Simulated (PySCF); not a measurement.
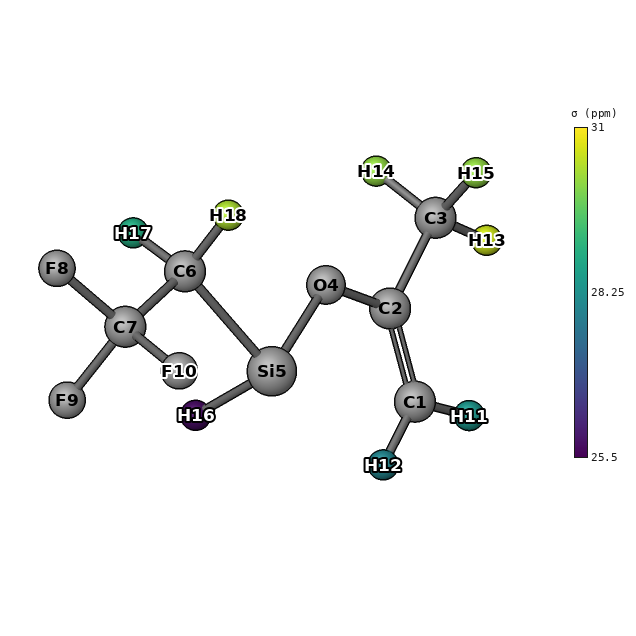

Atoms are coloured by their isotropic NMR shieldings (H only, the others grey). State: charge −1, singlet. The geometry was computed by an optimisation with GFN2-xTB. No frequency run is at hand to confirm it as a minimum. Properties computed with GIAO PBE0/pcSseg-1 NMR shielding, non-relativistic, gas phase (PySCF 2.14.0).

Give the isotropic NMR shieldings of the H atoms atom by atom.

| atom | σ (ppm) |
| --- | --- |
| H11 | 28.38 |
| H12 | 28.01 |
| H13 | 30.56 |
| H14 | 30.09 |
| H15 | 30.09 |
| H16 | 25.71 |
| H17 | 28.88 |
| H18 | 30.30 |

The geometry is semi-empirical. Around Si such bond lengths and angles can be off by a tenth of an ångström or more and by several degrees, and values that hang on the shape move with them.

Timing: the PBE0/pcSseg-1 NMR shielding run behind this (18 atoms in its input) took 35 s (wall time) on one thread of AMD EPYC 7R43, with a peak memory of 0.99 GiB. The host was shared with other jobs, which can slow a run.
